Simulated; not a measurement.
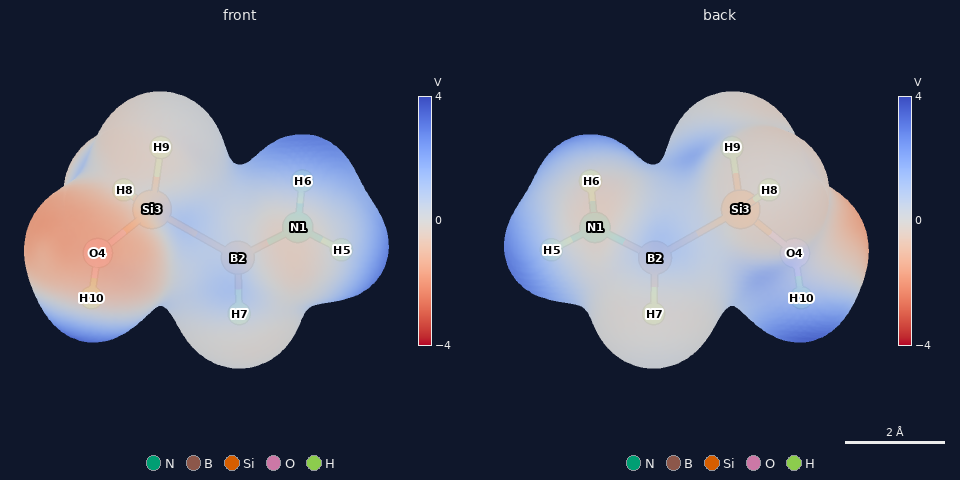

Figure 1: BH₆NOSi (SMILES NB[SiH2]O). The molecular electrostatic potential painted on the density surface at 0.004 e/bohr³, seen from the front and from behind; the colour scale runs from red (negative) to blue (positive).

Geometry: PBE0-D4/def2-TZVP.

These are results of an electronic-structure code, RKS PBE0-D4/def2-TZVPP, not measurements.

Input file:

```
crystal:
  periodic: [false, false, false]
  atoms:
    - {symbol: N, position_ang: [-1.326402, 1.347505, -0.014428]}
    - {symbol: B, position_ang: [-0.650406, 0.258503, -0.541826]}
    - {symbol: Si, position_ang: [0.723686, -0.746413, 0.542988]}
    - {symbol: O, position_ang: [2.131108, -1.015008, -0.296556]}
    - {symbol: H, position_ang: [-2.029705, 1.860668, -0.521308]}
    - {symbol: H, position_ang: [-1.161558, 1.710181, 0.910443]}
    - {symbol: H, position_ang: [-0.928585, -0.064627, -1.666259]}
    - {symbol: H, position_ang: [0.142010, -2.043827, 1.013304]}
    - {symbol: H, position_ang: [1.144482, 0.002389, 1.761710]}
    - {symbol: H, position_ang: [2.038373, -1.360573, -1.185070]}
basis:
  gaussian: {orbitals: def2-TZVPP}
hamiltonian: {xc: pbe0, dispersion: d4}
output: {orbitals: {seedname: orbitals}}
```

Run with:

```sh
dft run in.yaml --threads 2 --pin off --events-out ev --progress --plain --max-ram 4352MiB
```

### Where is the surface potential most negative and most positive?

The most negative region (about −1.8 V) lies over O4, the most positive (about +3.2 V) over H10. O4 is a likely acceptor of a hydrogen bond.

A run of the PBE0-D4/def2-TZVPP single point behind this (10 atoms in its input) needed 2.2 s of wall time on 2 threads of AMD EPYC 9R14. The host was shared with other jobs. The program was a development build.
